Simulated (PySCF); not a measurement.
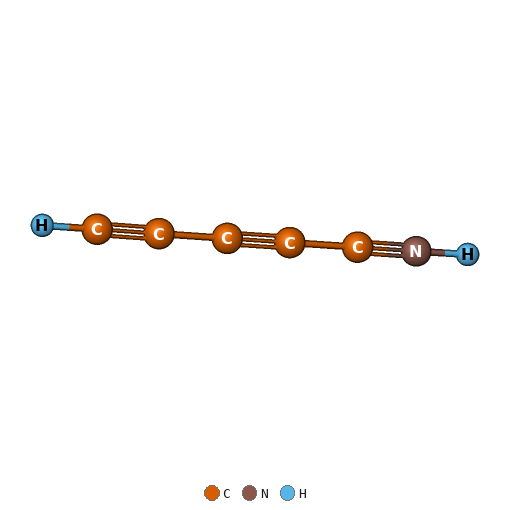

A ball-and-stick model of a molecule.

State: charge +1, singlet. The computed structure is the end point of a PBE0-D3(BJ)/def2-SVP optimisation. No frequency run is at hand to confirm it as a minimum.

Identify the structure.

Formula C₅H₂N⁺. As SMILES it reads `C#CC#CC#[NH+]`. It has no ring. Among its groups: alkyne. The point group is C∞v. All atoms lie on one line. Coordination: 5 C linear; 1 N linear.

More results for the same structure follow; atom numbers are the same in all pictures, views and colours differ.

Geometry

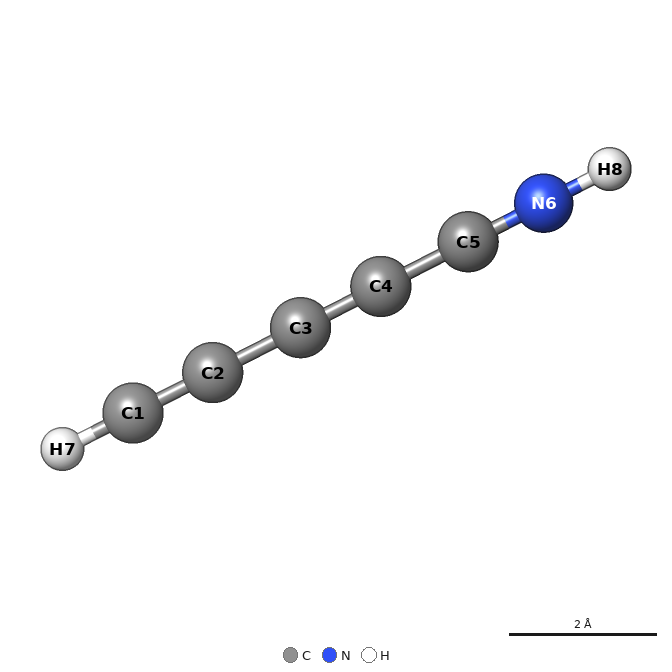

The atoms are numbered. No frequency run is at hand to confirm it as a minimum.

List the bonds and their lengths.

```
 bond  length (Å)   order
C1–C2       1.221  triple
C1–H7       1.082  single
C2–C3       1.347  single
C3–C4       1.233  triple
C4–C5       1.339  single
C5–N6       1.158  triple
N6–H8       1.014  single
```

NMR shielding

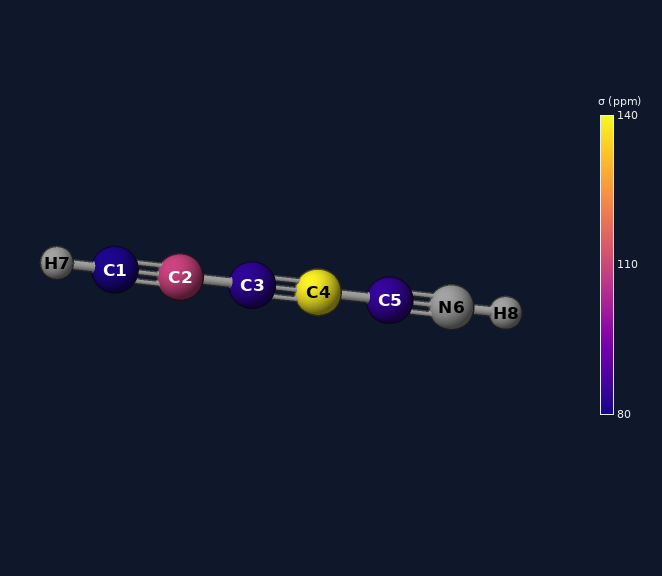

Atoms are coloured by their isotropic NMR shieldings (C only, the others grey). No frequency run is at hand to confirm it as a minimum. Level of theory: GIAO WP04/pcSseg-2 NMR shielding, non-relativistic, gas phase (PySCF 2.14.0).

> Which C atom is the most shielded (lowest chemical shift)?

C4 (137.7 ppm).

> Which C atom is the least shielded (highest chemical shift)?

C1 (81.6 ppm).

> How wide is the range of C shifts?

56.1 ppm.

Give the isotropic NMR shieldings of the C atoms atom by atom.

```tsv
atom	σ (ppm)
C1	81.6
C2	108.8
C3	83.3
C4	137.7
C5	84.3
```

Levels of theory compared

No frequency run is at hand to confirm it as a minimum. Program: PySCF 2.14.0.

At this fixed geometry, give HOMO energy (eV), HOMO–LUMO gap (eV) at these levels: B3LYP/pcJ-1; CAM-B3LYP/def2-SVPD; CAM-B3LYP/def2-SVPD in acetone (IEF-PCM); PBE0/pcSseg-1; PBE0/pcSseg-1 in acetone (IEF-PCM); PBE0/pcSseg-1 in tetrahydrofuran (IEF-PCM); WP04/pcSseg-2.

```csv
level,HOMO energy (eV),HOMO–LUMO gap (eV)
B3LYP/pcJ-1,−13.06,4.75
CAM-B3LYP/def2-SVPD,−14.37,7.29
CAM-B3LYP/def2-SVPD in acetone (IEF-PCM),−10.36,7.45
PBE0/pcSseg-1,−13.28,5.13
PBE0/pcSseg-1 in acetone (IEF-PCM),−9.26,5.26
PBE0/pcSseg-1 in tetrahydrofuran (IEF-PCM),−9.60,5.24
WP04/pcSseg-2,−14.41,4.17
```

Quadrupole coupling

No frequency run is at hand to confirm it as a minimum. Electric field gradients from the ground-state density, PBE0/pcSseg-1 in acetone (IEF-PCM) (PySCF 2.14.0), non-relativistic apart from any core potentials.

Give the largest field-gradient component, the quadrupole coupling constant and the asymmetry for 14N at N6 (Q = 20.44 mb), 2H at H7 (Q = 2.86 mb), 2H at H8 (Q = 2.86 mb).

```tsv
atom	V_zz (a.u.)	e²qQ/h (MHz)	η
N6	0.078	0.374	0.00
H7	0.310	0.208	0.00
H8	0.368	0.247	0.00
```

Wall times with 8 atoms in the input: PBE0/pcSseg-1 NMR shielding (3 runs), 4.5 to 5.5 s each; PBE0-D3(BJ)/def2-SVP geometry optimisation, 14 s; WP04/pcSseg-2 NMR shielding, 16 s; TDDFT CAM-B3LYP/def2-SVPD (2 runs), 7.4 to 30 s each; B3LYP/pcJ-1 indirect spin-spin coupling, 20 s. They ran on one thread of Arm Neoverse V2. The times give a sense of scale, and aren't a controlled comparison. The hosts were shared with other jobs, which can slow a run.
